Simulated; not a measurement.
# NO on Ta(110): change of the work function

How does NO on the longbridge site change the work function of Ta(110) as the layer fills?

Program: an electronic-structure code. Level of theory: plane-wave DFT, LDA, built-in PAW, in the first sound run; inputs show where later runs differ. Results are calculated unless marked as measured.

## 1. The starting structure

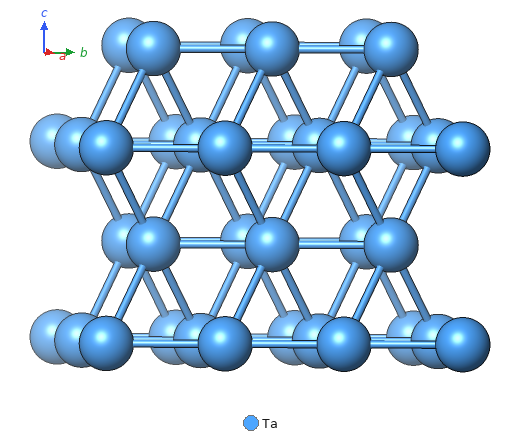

The starting structure, seen from the side, with the c axis up (tantalum blue). 2×3×1 cells are drawn. Some periodic images of atoms are drawn too.

The cell holds 4 atoms: 4 Ta. Its edges and angles: a = 2.867 Å, b = 2.867 Å, c = 25.022 Å, α = 90.0°, β = 90.0°, γ = 70.5°. Vacuum lies along c.

## 2. The clean slab

The bare slab comes first, as the zero from which every change is counted. The two lowest layers are held at bulk places and the upper ones relax. The dipole correction removes the false field that a one-sided slab makes across the periodic vacuum, so each face gets a flat vacuum level of its own.

input.yaml reads:

```yaml
crystal:
  lattice:
    - [2.3405234457, -1.655, 0.0]
    - [2.3405234457, 1.655, 0.0]
    - [0.0, 0.0, 25.0215703372]
  atoms:
    - { symbol: Ta, position: [0.0, 0.0, 0.3596896549] }
    - { symbol: Ta, position: [0.5, 0.5, 0.453229885] }
    - { symbol: Ta, position: [0.0, 0.0, 0.546770115] }
    - { symbol: Ta, position: [0.5, 0.5, 0.6403103451] }
kpoints:
  mp_grid: { grid: [11, 11, 1] }
hamiltonian:
  xc: lda
scf:
  occupations: { method: fermi_dirac, width: 0.1 }
  convergence: { dr2_threshold: 1.0e-08 }
efield:
  axis: 3
  dipole_correction: true
  ramp_position: 0.97
  ramp_width: 0.06
relax:
  f_tol: 0.02
  max_steps: 60
  constraints: [{ sites: [0, 1] }]
output:
  write_potential: true
  write_density: true
  volumetric_format: npy
```

Launch:

```
dft run input.yaml --threads 4 --pin off --max-ram 6144MiB --backend cpu --events-out ev --progress --plain --runs-dir out
```

Numbers of over 12 decimals in the logs are rounded to 6 here.

The program printed:

```text
Engine: dft, x86_64-unknown-linux-gnu
Pseudopotentials: kind: paw
Pseudopotential: Ta, paw, valence charge 13, recommended cutoff 420 eV (normal), Ta.paw
Functional definition: SPW92
  exchange = slater_x
  correlation = pw_c
Crystal: 4 atoms, lattice volume = 193.845 Å³
Basis set: ecut = 420 eV, 3793 PW (Γ)
Bands: 32, of which v1, the nominal top of the filled ones, is band 26 counted from 1 (25 counted from 0)
Symmetry: 4 space group operations
k-points: 36 of 121
Non-local potential: Ta, projectors of the file, l = 0: 3, l = 1: 2, l = 2: 2, l = 3: 1
PAW form: soft (Blöchl's): semilocal exchange-correlation on the pseudo side does not see the compensation charge
PAW frozen core: Ta, regenerated for the run's functional, and the local potential with it (the file was generated under x = pbe(κ = 0.804, μ = 0.219515), c = pbe(β = 0.066725))
PAW one-centre angular grid: Ta, 590 points (default); XC on 64 Gauss nodes
Initial density: superposition of atomic densities (neutral atoms: chi_scale 0, normalization atom), corrected by the library's trained network
Initial wavefunctions: pseudopotential atomic-orbital guess
Functional: x = slater, c = lda
SCF iter   1: F=—  HF=-38727.747466 eV  |F-HF|=—  |Δ(HF+E_count)|=         —  Δρ=6.83e-3  dr2=1.59e0  ethr=1.77e-3  p=0.000 e·Å  D=1.48e-13 V/Å  ΔV_dip=-0.00 eV  dr2_dipole=1.79e-8  V_vac-E_F(+/−)=5.36/5.36 eV  ⟨swp⟩=7.4  Hψ=5613  notcnv=0
efield: sawtooth ramp at fractional position 0.9700 (set: `efield.ramp_position`, or a place that a band, a saddle search or an elastic batch's reference lends), width 0.0600; the density the first Hamiltonian is built on has a dipole p = 0.000 e·Å; the dipole correction subtracts the counter field D = 1.48e-13 V/Å, which shifts the + side's vacuum level by -0.00 eV against the − side's; the planar-averaged density in the ramp window peaks in size at 1.7e-5 e/Å³
preconditioner: auto → LDOS  [metal: Δε(μ)=0.008 eV  Ē_g=3.821 eV  σ=0.100 eV  W_gap=0.02  n_scr=16 (ndim 8)  ℏωp=11.9 eV  f_vac=0.544  D(μ)=5.12/eV (n_scr^D=16)  β→1.0]
SCF iter   2: F=—  HF=-38727.686622 eV  |F-HF|=—  |Δ(HF+E_count)|=   6.08e-2  Δρ=2.16e-3  dr2=3.06e-2  ethr=1.77e-3  p=-0.000 e·Å  D=-5.08e-6 V/Å  ΔV_dip=0.00 eV  dr2_dipole=2.60e-8  V_vac-E_F(+/−)=5.05/5.05 eV  ⟨swp⟩=2.2  Hψ=1512  notcnv=0
SCF iter   3: F=—  HF=-38727.685797 eV  |F-HF|=—  |Δ(HF+E_count)|=   8.24e-4  Δρ=6.51e-4  dr2=6.13e-3  ethr=5.89e-5  p=-0.000 e·Å  D=-2.95e-6 V/Å  ΔV_dip=0.00 eV  dr2_dipole=1.31e-10  V_vac-E_F(+/−)=5.07/5.07 eV  ⟨swp⟩=2.1  Hψ=1597  notcnv=0
SCF iter   4: F=—  HF=-38727.685587 eV  |F-HF|=—  |Δ(HF+E_count)|=   2.10e-4  Δρ=1.84e-4  dr2=1.21e-4  ethr=1.18e-5  p=-0.000 e·Å  D=-1.52e-6 V/Å  ΔV_dip=0.00 eV  dr2_dipole=2.57e-10  V_vac-E_F(+/−)=5.04/5.04 eV  ⟨swp⟩=2.0  Hψ=1345  notcnv=0
SCF iter   5: F=—  HF=-38727.685585 eV  |F-HF|=—  |Δ(HF+E_count)|=   2.40e-6  Δρ=5.59e-5  dr2=8.86e-6  ethr=2.33e-7  p=-0.000 e·Å  D=-7.28e-7 V/Å  ΔV_dip=0.00 eV  dr2_dipole=7.37e-12  V_vac-E_F(+/−)=5.04/5.04 eV  ⟨swp⟩=3.3  Hψ=2384  notcnv=0
SCF iter   6: F=—  HF=-38727.685465 eV  |F-HF|=—  |Δ(HF+E_count)|=   1.20e-4  Δρ=1.94e-5  dr2=1.18e-6  ethr=1.70e-8  p=-0.000 e·Å  D=-3.09e-7 V/Å  ΔV_dip=0.00 eV  dr2_dipole=2.36e-12  V_vac-E_F(+/−)=5.04/5.04 eV  ⟨swp⟩=2.0  Hψ=1762  notcnv=0
SCF iter   7: F=—  HF=-38727.685465 eV  |F-HF|=—  |Δ(HF+E_count)|=   1.31e-7  Δρ=5.21e-6  dr2=4.39e-8  ethr=2.26e-9  p=-0.000 e·Å  D=-1.54e-7 V/Å  ΔV_dip=0.00 eV  dr2_dipole=4.22e-13  V_vac-E_F(+/−)=5.04/5.04 eV  ⟨swp⟩=2.1  Hψ=1763  notcnv=0
SCF iter   8: F=-38727.685465 eV  HF=-38727.685465 eV  |F-HF|=1.27e-9  |Δ(HF+E_count)|=   1.81e-8  Δρ=1.25e-6  dr2=2.71e-9  ethr=1.92e-11  p=-0.000 e·Å  D=-6.40e-8 V/Å  ΔV_dip=0.00 eV  dr2_dipole=9.39e-15  V_vac-E_F(+/−)=5.04/5.04 eV  ⟨swp⟩=11.1  Hψ=8760  notcnv=0
SCF 1 converged in 8 iterations: F = -38727.685465 eV  dr2 = 2.71e-9
  greatest PAW one-centre occupation: 1.000 electrons in one spin orbital (limit 2), on the Ta atom at site 1 (counted from 0), in its partial waves of l = 0
relax step   1: F+E_penalty+E_count = -38727.68546502 eV  Δ(F+E_penalty+E_count) = +0.000e0 eV  max|allowed force component| = 9.861e-1 eV/Å  Δτ_max = 0.0000 Å  (8 SCF iters, accepted)
Initial density: handed on by an earlier stage of this run
Initial wavefunctions: those handed on with the density
iter 1 solved again at ethr=2.65e-3 eV; its pass at ethr=3.10e-3 eV (dr2=1.38e0 eV) is discarded
SCF iter   1: F=—  HF=-38727.905513 eV  |F-HF|=—  |Δ(HF+E_count)|=         —  Δρ=1.02e-2  dr2=1.24e0  ethr=2.65e-3  p=0.000 e·Å  D=8.44e-7 V/Å  ΔV_dip=-0.00 eV  dr2_dipole=1.82e-2  V_vac-E_F(+/−)=5.07/5.07 eV  ⟨swp⟩=1.0  Hψ=4674  notcnv=0
efield: sawtooth ramp at fractional position 0.9700 (set: `efield.ramp_position`, or a place that a band, a saddle search or an elastic batch's reference lends), width 0.0600; the density the first Hamiltonian is built on has a dipole p = 0.000 e·Å; the dipole correction subtracts the counter field D = 8.44e-7 V/Å, which shifts the + side's vacuum level by -0.00 eV against the − side's; the planar-averaged density in the ramp window peaks in size at 9.2e-6 e/Å³
preconditioner: auto → LDOS  [metal: Δε(μ)=0.020 eV  Ē_g=3.937 eV  σ=0.100 eV  W_gap=0.05  n_scr=16 (ndim 8)  ℏωp=11.9 eV  f_vac=0.556  D(μ)=4.61/eV (n_scr^D=16)  β→1.0]
SCF iter   2: F=—  HF=-38727.842466 eV  |F-HF|=—  |Δ(HF+E_count)|=   6.30e-2  Δρ=6.41e-3  dr2=3.96e-1  ethr=2.38e-3  p=0.015 e·Å  D=1.42e-2 V/Å  ΔV_dip=-0.35 eV  dr2_dipole=1.76e-3  V_vac-E_F(+/−)=4.68/5.04 eV  ⟨swp⟩=3.0  Hψ=1855  notcnv=0
SCF iter   3: F=—  HF=-38727.796329 eV  |F-HF|=—  |Δ(HF+E_count)|=   4.61e-2  Δρ=1.78e-3  dr2=3.11e-2  ethr=7.62e-4  p=0.006 e·Å  D=5.78e-3 V/Å  ΔV_dip=-0.14 eV  dr2_dipole=1.02e-3  V_vac-E_F(+/−)=4.91/5.05 eV  ⟨swp⟩=2.9  Hψ=2152  notcnv=0
SCF iter   4: F=—  HF=-38727.791488 eV  |F-HF|=—  |Δ(HF+E_count)|=   4.84e-3  Δρ=3.85e-4  dr2=6.10e-4  ethr=5.99e-5  p=0.007 e·Å  D=6.15e-3 V/Å  ΔV_dip=-0.15 eV  dr2_dipole=2.16e-6  V_vac-E_F(+/−)=4.89/5.05 eV  ⟨swp⟩=2.9  Hψ=2002  notcnv=0
SCF iter   5: F=—  HF=-38727.791555 eV  |F-HF|=—  |Δ(HF+E_count)|=   6.62e-5  Δρ=1.13e-4  dr2=3.52e-5  ethr=1.17e-6  p=0.006 e·Å  D=5.94e-3 V/Å  ΔV_dip=-0.15 eV  dr2_dipole=1.12e-6  V_vac-E_F(+/−)=4.90/5.05 eV  ⟨swp⟩=2.3  Hψ=1632  notcnv=0
SCF iter   6: F=—  HF=-38727.791570 eV  |F-HF|=—  |Δ(HF+E_count)|=   1.57e-5  Δρ=3.33e-5  dr2=1.30e-5  ethr=6.78e-8  p=0.006 e·Å  D=5.74e-3 V/Å  ΔV_dip=-0.14 eV  dr2_dipole=4.38e-6  V_vac-E_F(+/−)=4.90/5.04 eV  ⟨swp⟩=2.3  Hψ=1832  notcnv=0
[...]
SCF iter   3: F=—  HF=-38727.804915 eV  |F-HF|=—  |Δ(HF+E_count)|=   1.04e-2  Δρ=2.33e-3  dr2=3.73e-2  ethr=2.09e-4  p=0.007 e·Å  D=6.30e-3 V/Å  ΔV_dip=-0.16 eV  dr2_dipole=5.91e-4  V_vac-E_F(+/−)=4.91/5.07 eV  ⟨swp⟩=3.2  Hψ=2366  notcnv=0
SCF iter   4: F=—  HF=-38727.797953 eV  |F-HF|=—  |Δ(HF+E_count)|=   6.96e-3  Δρ=7.16e-4  dr2=5.32e-3  ethr=7.18e-5  p=0.006 e·Å  D=5.26e-3 V/Å  ΔV_dip=-0.13 eV  dr2_dipole=1.41e-4  V_vac-E_F(+/−)=4.94/5.08 eV  ⟨swp⟩=2.1  Hψ=1564  notcnv=0
SCF iter   5: F=—  HF=-38727.797560 eV  |F-HF|=—  |Δ(HF+E_count)|=   3.94e-4  Δρ=1.44e-4  dr2=2.13e-4  ethr=1.02e-5  p=0.005 e·Å  D=4.96e-3 V/Å  ΔV_dip=-0.12 eV  dr2_dipole=2.32e-5  V_vac-E_F(+/−)=4.95/5.07 eV  ⟨swp⟩=2.3  Hψ=1647  notcnv=0
SCF iter   6: F=—  HF=-38727.797551 eV  |F-HF|=—  |Δ(HF+E_count)|=   9.08e-6  Δρ=3.37e-5  dr2=1.24e-5  ethr=4.10e-7  p=0.005 e·Å  D=4.68e-3 V/Å  ΔV_dip=-0.12 eV  dr2_dipole=2.31e-6  V_vac-E_F(+/−)=4.95/5.07 eV  ⟨swp⟩=2.2  Hψ=1629  notcnv=0
SCF iter   7: F=—  HF=-38727.797547 eV  |F-HF|=—  |Δ(HF+E_count)|=   3.68e-6  Δρ=9.19e-6  dr2=4.90e-7  ethr=2.39e-8  p=0.005 e·Å  D=4.56e-3 V/Å  ΔV_dip=-0.11 eV  dr2_dipole=3.07e-8  V_vac-E_F(+/−)=4.95/5.07 eV  ⟨swp⟩=2.2  Hψ=1790  notcnv=0
SCF iter   8: F=—  HF=-38727.797427 eV  |F-HF|=—  |Δ(HF+E_count)|=   1.20e-4  Δρ=2.90e-6  dr2=4.80e-8  ethr=9.42e-10  p=0.005 e·Å  D=4.53e-3 V/Å  ΔV_dip=-0.11 eV  dr2_dipole=2.27e-10  V_vac-E_F(+/−)=4.96/5.07 eV  ⟨swp⟩=2.6  Hψ=2142  notcnv=0
SCF iter   9: F=-38727.797427 eV  HF=-38727.797427 eV  |F-HF|=1.32e-9  |Δ(HF+E_count)|=   2.01e-8  Δρ=8.74e-7  dr2=2.13e-9  ethr=1.92e-11  p=0.005 e·Å  D=4.52e-3 V/Å  ΔV_dip=-0.11 eV  dr2_dipole=5.57e-10  V_vac-E_F(+/−)=4.96/5.07 eV  ⟨swp⟩=10.9  Hψ=8866  notcnv=0
SCF 3 converged in 9 iterations: F = -38727.797427 eV  dr2 = 2.13e-9
relax step   3: F+E_penalty+E_count = -38727.79742696 eV  Δ(F+E_penalty+E_count) = -5.980e-3 eV  max|allowed force component| = 5.219e-1 eV/Å  Δτ_max = 0.1722 Å  (9 SCF iters, accepted)
[...]
relax step   4: F+E_penalty+E_count = -38727.81675758 eV  Δ(F+E_penalty+E_count) = -1.933e-2 eV  max|allowed force component| = 2.027e-2 eV/Å  Δτ_max = 0.0738 Å  (8 SCF iters, accepted)
SCF iter   1: F=—  HF=-38727.816939 eV  |F-HF|=—  |Δ(HF+E_count)|=         —  Δρ=2.05e-4  dr2=1.15e-3  ethr=2.13e-5  p=0.005 e·Å  D=4.94e-3 V/Å  ΔV_dip=-0.12 eV  dr2_dipole=2.12e-4  V_vac-E_F(+/−)=4.93/5.06 eV  ⟨swp⟩=1.3  Hψ=1738  notcnv=0
efield: sawtooth ramp at fractional position 0.9700 (set: `efield.ramp_position`, or a place that a band, a saddle search or an elastic batch's reference lends), width 0.0600; the density the first Hamiltonian is built on has a dipole p = 0.005 e·Å; the dipole correction subtracts the counter field D = 4.94e-3 V/Å, which shifts the + side's vacuum level by -0.12 eV against the − side's; the planar-averaged density in the ramp window peaks in size at 9.8e-7 e/Å³
preconditioner: auto → LDOS  [metal: Δε(μ)=0.024 eV  Ē_g=3.907 eV  σ=0.100 eV  W_gap=0.06  n_scr=16 (ndim 8)  ℏωp=11.9 eV  f_vac=0.560  D(μ)=4.80/eV (n_scr^D=16)  β→1.0]
SCF iter   2: F=—  HF=-38727.816909 eV  |F-HF|=—  |Δ(HF+E_count)|=   2.98e-5  Δρ=6.25e-5  dr2=2.34e-5  ethr=2.20e-6  p=0.005 e·Å  D=4.93e-3 V/Å  ΔV_dip=-0.12 eV  dr2_dipole=1.03e-6  V_vac-E_F(+/−)=4.94/5.06 eV  ⟨swp⟩=1.1  Hψ=1442  notcnv=0
SCF iter   3: F=—  HF=-38727.816908 eV  |F-HF|=—  |Δ(HF+E_count)|=   6.08e-7  Δρ=3.78e-5  dr2=1.07e-5  ethr=4.51e-8  p=0.005 e·Å  D=4.96e-3 V/Å  ΔV_dip=-0.12 eV  dr2_dipole=3.65e-7  V_vac-E_F(+/−)=4.93/5.06 eV  ⟨swp⟩=3.1  Hψ=2145  notcnv=0
SCF iter   4: F=—  HF=-38727.816904 eV  |F-HF|=—  |Δ(HF+E_count)|=   3.94e-6  Δρ=1.45e-5  dr2=2.24e-6  ethr=2.05e-8  p=0.005 e·Å  D=4.97e-3 V/Å  ΔV_dip=-0.12 eV  dr2_dipole=9.46e-8  V_vac-E_F(+/−)=4.93/5.06 eV  ⟨swp⟩=2.1  Hψ=1502  notcnv=0
SCF iter   5: F=—  HF=-38727.816783 eV  |F-HF|=—  |Δ(HF+E_count)|=   1.21e-4  Δρ=3.00e-6  dr2=9.38e-8  ethr=4.31e-9  p=0.005 e·Å  D=4.97e-3 V/Å  ΔV_dip=-0.12 eV  dr2_dipole=3.80e-9  V_vac-E_F(+/−)=4.93/5.06 eV  ⟨swp⟩=2.3  Hψ=1635  notcnv=0
SCF iter   6: F=-38727.816783 eV  HF=-38727.816783 eV  |F-HF|=3.99e-9  |Δ(HF+E_count)|=  1.60e-10  Δρ=6.47e-7  dr2=4.85e-9  ethr=1.92e-11  p=0.005 e·Å  D=4.97e-3 V/Å  ΔV_dip=-0.12 eV  dr2_dipole=1.80e-10  V_vac-E_F(+/−)=4.93/5.06 eV  ⟨swp⟩=11.2  Hψ=9059  notcnv=0
SCF 5 converged in 6 iterations: F = -38727.816783 eV  dr2 = 4.85e-9
relax step   5: F+E_penalty+E_count = -38727.81678304 eV  Δ(F+E_penalty+E_count) = -2.546e-5 eV  max|allowed force component| = 8.025e-4 eV/Å  Δτ_max = 0.0027 Å  (6 SCF iters, accepted)
NSCF: frozen V_eff on 36 k-points
the band table was solved once a step of the walk had ended and its energy, with any forces and stress, was formed, with the checks that follow a solve (5844 applications of the Hamiltonian). They found nothing against the state; the energy, forces and stress were not computed again (output.eigenvalues in the input reference)
WARN: The output density's exchange-correlation potential varies sharply where the density is thin. Do not read a vacuum level from v_tot or v_xc, or from such a field of the output density. On a cell that repeats whose density bears no net charge and no dipole along the vacuum's axis use v_es (v_loc + v_h of the components); under efield.dipole_correction with no amplitude use v_es + v_field, which holds any externa [...]
SCF converged after 6 iterations
Free energy (F): -38727.816783 eV
Harris-Foulkes:  -38727.816783 eV  (|F-HF|=3.99e-9)
Internal energy: -38727.656138 eV  (E = F + TS)
E sigma→0 (E₀):  -38727.736461 eV
Entropy (-TS):   -0.160645 eV (-40.161 meV/atom)
Fermi energy:    3.832934 eV
Dipole field:    D = 0.004956 V/Å  (p = 0.005309 e·Å, saw-weighted, corrected)
Work function:   Φ+ = 4.9343 eV   Φ− = 5.0583 eV
Levels:          The Fermi level and band energies are counted from a zero that moves with the ramp; work functions are not
--- Per-component energies (eV) ---
  E_band       = -1188.946538
  E_kinetic    = 1461.681177
  E_local      = -57279.937058  (includes V_loc(G=0)·N_el)
  E_nonlocal   = 83.689404
  E_hartree    = 27914.600401
  E_xc         = -863.964782
  E_vxc        = -811.962897  (∫ρ·V_xc dr)
  E_paw        = -32595.377286  (= ΣΔE_a)
  E_vpaw       = -471.645295  (= ΣTr[D̂ρ^β])
  E_aug_tail   = 0.000558  (compensation charges beyond the density's cutoff)
  E_efield     = 0.000013  (sawtooth field / dipole correction)
  E_vefield    = 0.023485  (∫n·V_field dr)
  E_ewald      = 22550.615822
  E_core_change = 1.035611  (= ΣΔE_core)
  E_smearing   = -0.160645  (= −TS)
  E_closure    = 0.000000  (closes the sum)
  Σ components = -38727.816783   (vs F -38727.816783, Δ=0.00e0)
--- Forces (eV/Å), atoms counted from 1 ---
  atom   1  Ta     0.00000000     0.00000000     0.96597669
  atom   2  Ta     0.00000000     0.00000000    -0.96683463
  atom   3  Ta     0.00000000     0.00000000     0.00080249
  atom   4  Ta     0.00000000     0.00000000    -0.00002091
  max |Σ_I F_I| component: 7.64e-5 eV/Å
--- Band table (eV; the first three rows and the last of 36) ---
  k-point 0: bands = [... 22 lower, 3.3147, 3.4821, 3.6158, 4.2372, 4.3503, 4.4995, 4.5627, 5.4961, ... 2 higher]
  k-point 1: bands = [... 22 lower, 3.2147, 3.4557, 3.5758, 3.9698, 4.2545, 4.5787, 4.6838, 5.0974, ... 2 higher]
  k-point 2: bands = [... 22 lower, 3.0233, 3.2617, 3.4283, 3.5599, 3.8120, 4.2760, 5.1028, 5.1540, ... 2 higher]
  k-point 35: bands = [... 22 lower, 2.2716, 3.0607, 3.5965, 5.1776, 5.3749, 6.0824, 6.3359, 6.5498, ... 2 higher]
--- Relaxed structure (5 steps of the walk, 5 accepted, 0 SCFs on fresh bases) ---
  F+E_penalty+E_count = -38727.81678304 eV   max|allowed force component| = 8.025e-4 eV/Å
  atoms:
    - { symbol: Ta, position: [0.0, 0.0, 0.3596896549] }
    - { symbol: Ta, position: [0.5, 0.5, 0.453230] }
    - { symbol: Ta, position: [0.0, 0.0, 0.543203] }
    - { symbol: Ta, position: [0.5, 0.5, 0.629325] }
```

The job ended after 26 s (4 threads of Intel Xeon Platinum 8259CL at 2.50GHz (Skylake/Cascade Lake), shared host; peak memory 0.77 GiB).

Step by step:

| step | energy less that of the first step (eV) | largest force component (eV/Å) |
| --- | --- | --- |
| 1 | 0.0000 | 0.9861 |
| 2 | -0.1060 | 0.5481 |
| 3 | -0.1120 | 0.5219 |
| 4 | -0.1313 | 0.0203 |
| 5 | -0.1313 | 0.0008 |

The run keeps the 4 symmetry operations that it works with, so distortions that break them were not tested.

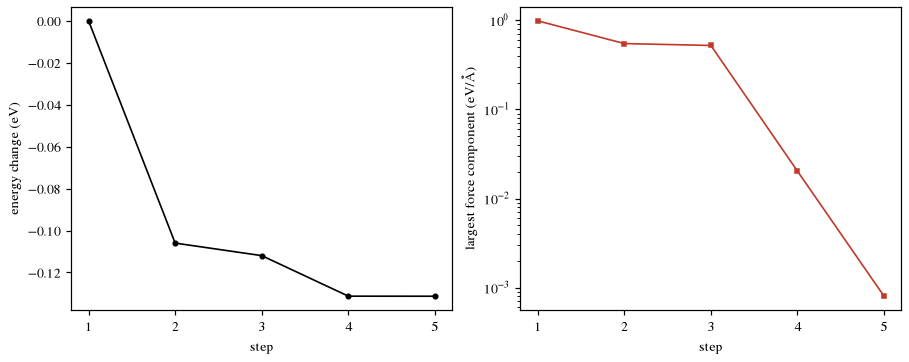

Energy and largest force along the relaxation.

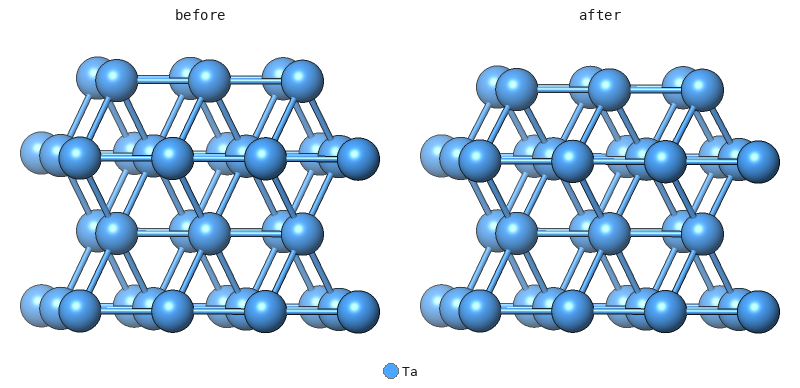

Before and after, at one scale.

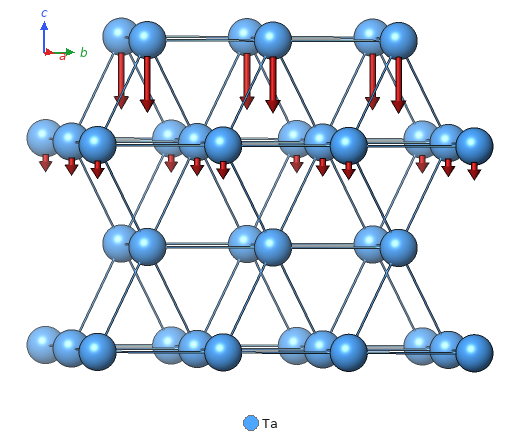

Displacements in the relaxation, exaggerated; the longest in the cell stands for 0.27 Å. 2×3×1 cells are drawn. Some periodic images of atoms are drawn too.

The atoms that moved most (Å):

| atom | dx | dy | dz | length |
| --- | --- | --- | --- | --- |
| Ta4 | 0.000 | 0.000 | -0.275 | 0.275 |
| Ta3 | 0.000 | 0.000 | -0.089 | 0.089 |

This step gave:

```yaml
energy_at_zero_smearing: -38727.7365 eV
work_function_upper_face: 4.934 eV
work_function_lower_face: 5.058 eV
dipole_along_the_normal: 0.005309 e·Å
step_between_the_vacuum_levels: -0.1240 eV
```

Running mean over 2.341 Å of the planar mean; the ramp of the sawtooth is left out. Electron's electrostatic potential energy less the Fermi level against z:

| z (Å) | electron's electrostatic potential energy less the Fermi level (eV) |
| --- | --- |
| 4 | 5.06 |
| 6 | 4.87 |
| 8 | -4.96 |
| 10 | -9.81 |
| 12 | -10.3 |
| 14 | -10.6 |
| 16 | -9.64 |
| 18 | 3.91 |
| 20 | 4.93 |

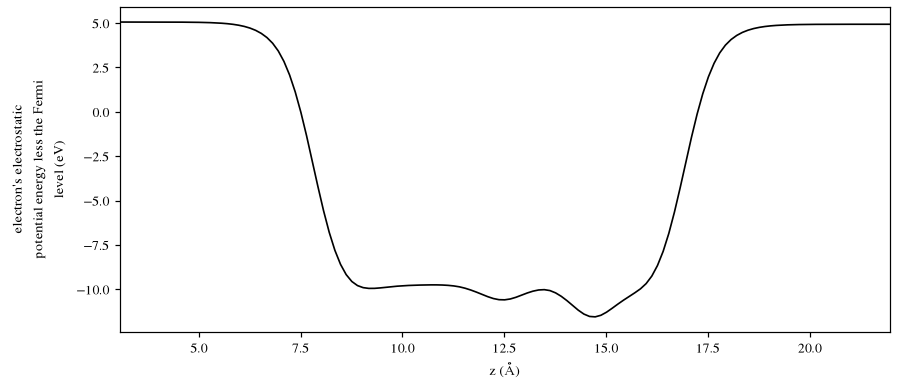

Electron's electrostatic potential energy less the Fermi level, plotted against z.

The relaxation took 5 steps and lowered the energy by 0.13 eV; the largest force on the free atoms ends at 8.0e-4 eV/Å.

The work function of the upper face is 4.93 eV.

(Continued in part 2 of 5.)

[Logs are printed without paths, hosts, clocks, repeated set-up lines and the standing remarks that a program may print on its own settings, such as how far it seeks lower states.]

[Hosts, paths, dates, database ids (printed as entryN), source tags and the programs' standing remarks are cut or masked in the printed files.]

[Maps of the electrostatic potential energy from the program leave out the sawtooth potential of an applied field or a dipole correction, so their vacuum need not be flat; planar profiles and work functions include it.]
